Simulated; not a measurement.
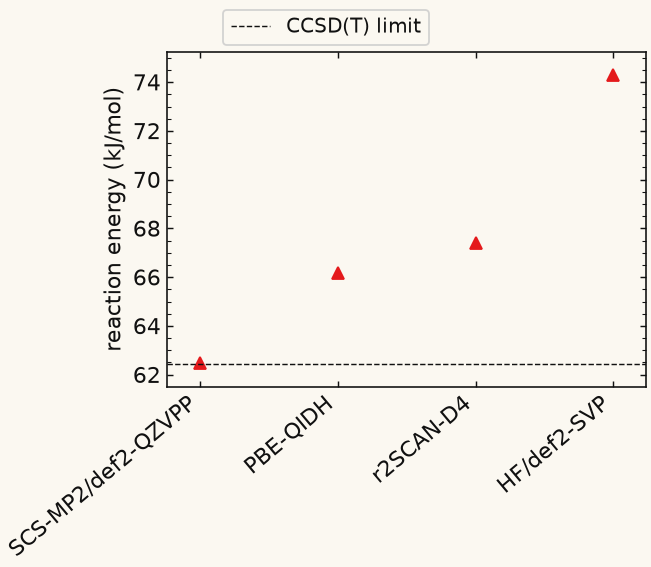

Electronic reaction energy of BSiNH₅F (NB(F)[SiH3]) + Si₂H₄F₂ (F[SiH](F)[SiH3]) → BSiH₄F (FB[SiH3]) + Si₂NH₅F₂ (N[Si](F)(F)[SiH3]) (SMILES in brackets) at several levels (functionals in def2-TZVPP unless a basis is named), isolated molecules at PBE0-D4 triple-zeta geometries, minima by their frequencies, no zero-point or thermal terms. The line is frozen-core CCSD(T) at the basis limit (MP2 extrapolated from triple and quadruple zeta, plus CCSD(T) less MP2 in a smaller set). PBE-QIDH holds a correlation term that converges slowly with the basis, so part of the distance to the limit is basis error. No dispersion term is added to PBE-QIDH. The distance of SCS-MP2/def2-QZVPP and HF/def2-SVP to the limit includes basis error.

**What do zero-point energy and temperature add?**

Zero-point change −5.2 kJ/mol; at 298.15 K and 1 bar the CCSD(T) limit plus thermal terms gives an enthalpy of reaction of 59.7 and a free energy of 55.5 kJ/mol (harmonic PBE0-D4 modes, ideal gas).

**Which level comes closest to the line (CCSD(T) limit), and which misses most?**

Closest SCS-MP2/def2-QZVPP (62.5 kJ/mol), against 62.5 kJ/mol; farthest HF/def2-SVP (74.3 kJ/mol).
